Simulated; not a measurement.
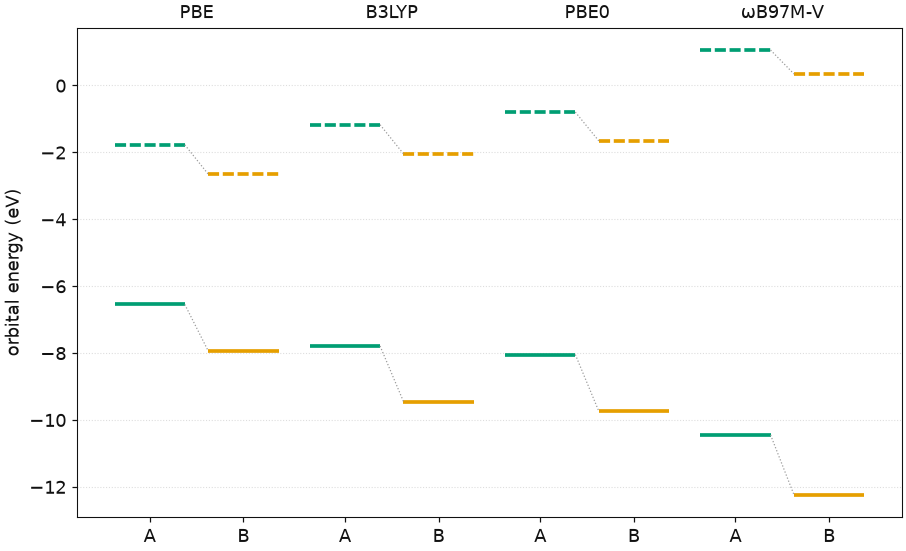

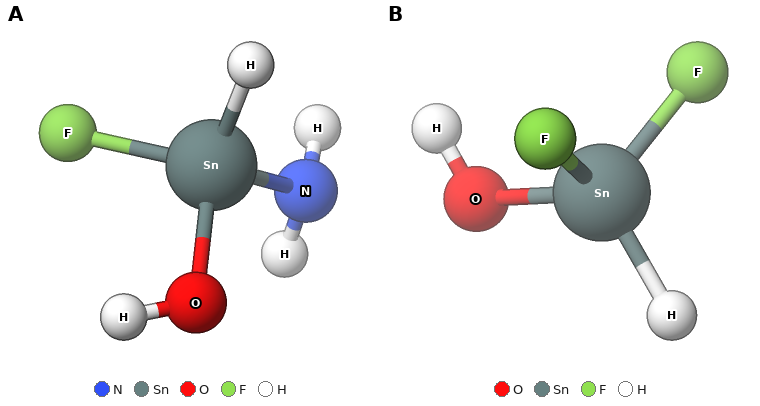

One change: A, SnNH₄OF (SMILES [NH2][Sn@H]([OH])[F]), becomes B, SnH₂OF₂ (SMILES [OH][SnH]([F])[F]). NH₂ on Sn is replaced by F. HOMO (solid) and LUMO (dashed) computed in def2-TZVPP at PBE0-D4/def2-TZVP geometries, both minima by their frequencies, gas phase. Empty levels above zero depend strongly on the basis.

**What does the change do to HOMO and LUMO?**

PBE: the HOMO falls by 1.39 eV, the LUMO falls by 0.88 eV, and the separation goes from 4.77 to 5.29 eV. B3LYP: the HOMO falls by 1.66 eV, the LUMO falls by 0.87 eV, and the separation goes from 6.62 to 7.41 eV. PBE0: the HOMO falls by 1.69 eV, the LUMO falls by 0.86 eV, and the separation goes from 7.25 to 8.08 eV. ωB97M-V: the HOMO falls by 1.79 eV, the LUMO falls by 0.71 eV, and the separation goes from 11.51 to 12.59 eV.

**Do the functionals agree on the effect?**

They agree on the direction for both levels; the HOMO shift lies between −1.79 and −1.39 eV and the LUMO shift between −0.88 and −0.71 eV, while the separations themselves differ by up to 7.3 eV between functionals.

Note: core potentials past krypton; spin-orbit coupling is left out, and with Sn it can shift these values.
